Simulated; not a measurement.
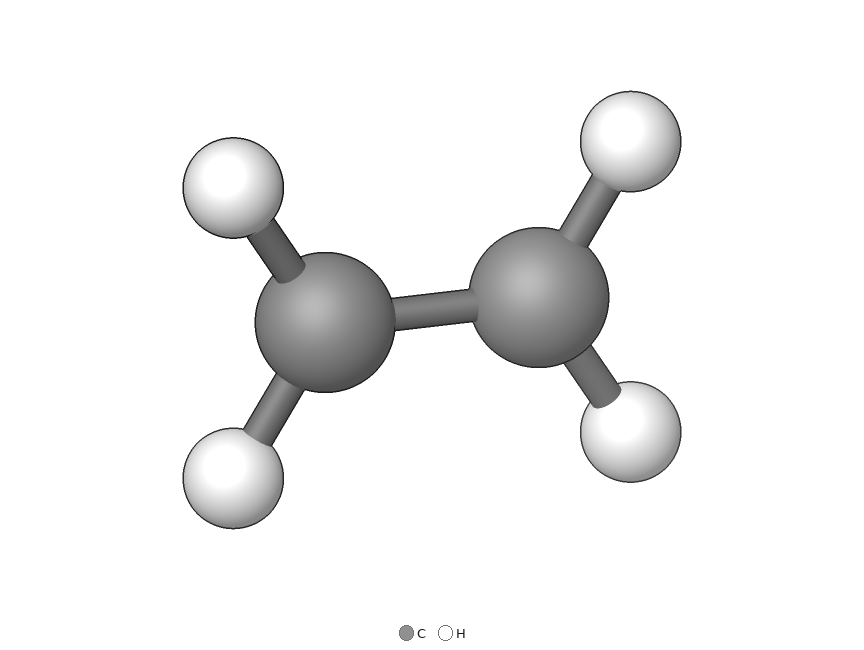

**Which formula does it have?**

C₂H₄, 6 atoms: 2 carbon and 4 hydrogen.

**What is the point group of this geometry?**

D2h.

**Count the bonded pairs by element.**

4 C–H, 1 C–C. Sticks follow a distance rule.

More results for the same structure follow; atom numbers are the same in all pictures, views and colours differ. The geometry was computed by an optimisation with PBE0-D4/def2-TZVP.

**Geometry**

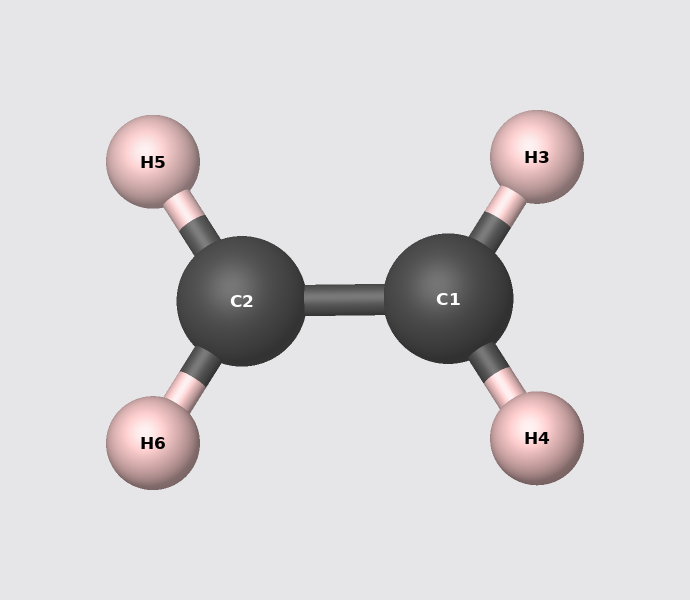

Atoms carry their numbers in the input.

Which atoms are bonded, and how long are the bonds?

```csv
bond,length (Å)
C1–C2,1.323
C1–H3,1.085
C1–H4,1.085
C2–H5,1.085
C2–H6,1.085
```

**Electronic properties**

Method: RKS PBE0-D4/def2-TZVPP.

**Give the HOMO energy (Kohn–Sham orbital) at this level.**

−7.91 eV.

**What is the HOMO–LUMO gap?**

8.04 eV.

**Vibrations**

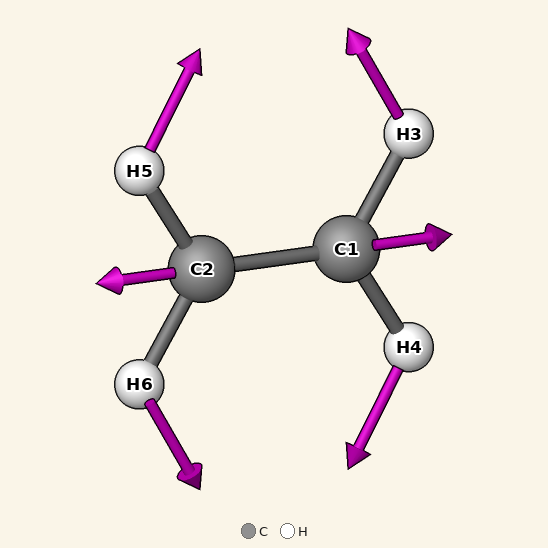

The arrows show one normal mode. Harmonic vibrations computed with RKS PBE0-D4/def2-TZVP at a stationary point of the same level.

**Estimate its harmonic wavenumber.**

1704 cm⁻¹; it is mode 8 of 12 counted from the lowest.

**Charges**

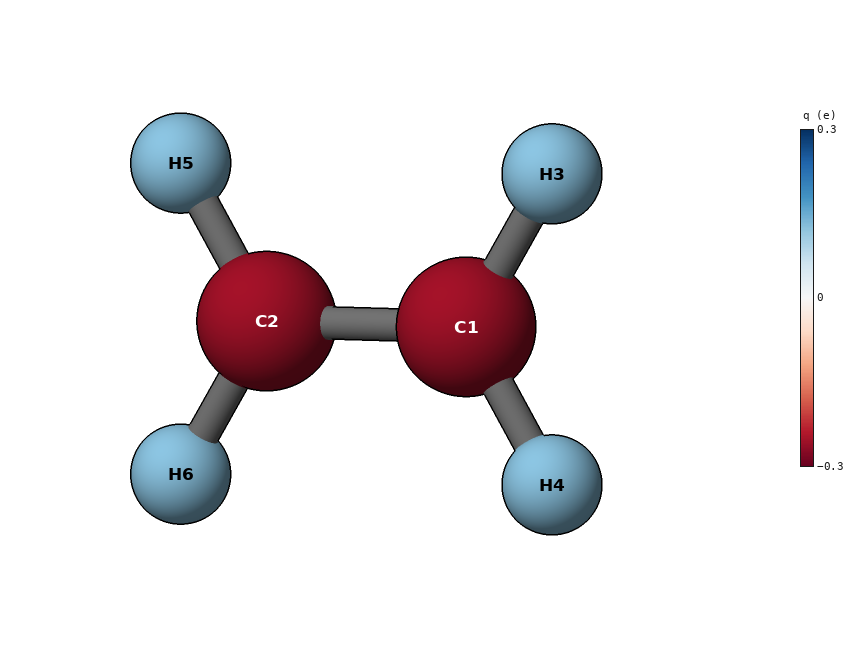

Atoms are coloured by their Mulliken charges. Method: RKS PBE0-D4/def2-TZVP.

Give the Mulliken charges atom by atom.

```tsv
atom	value (e)
C1	−0.25
C2	−0.25
H3	0.13
H4	0.13
H5	0.13
H6	0.13
```

Mulliken values depend strongly on the basis set and can even reverse the polarity of a bond.

Wall-clock times with 6 atoms in the input: PBE0-D4/def2-TZVPP, 0.45 s; PBE0-D4/def2-TZVP relaxation, 1.5 s; PBE0-D4/def2-TZVP vibrational analysis, 9.5 s. They ran on 4 threads (processor not recorded). This isn't a like-for-like benchmark. The program was a development build.
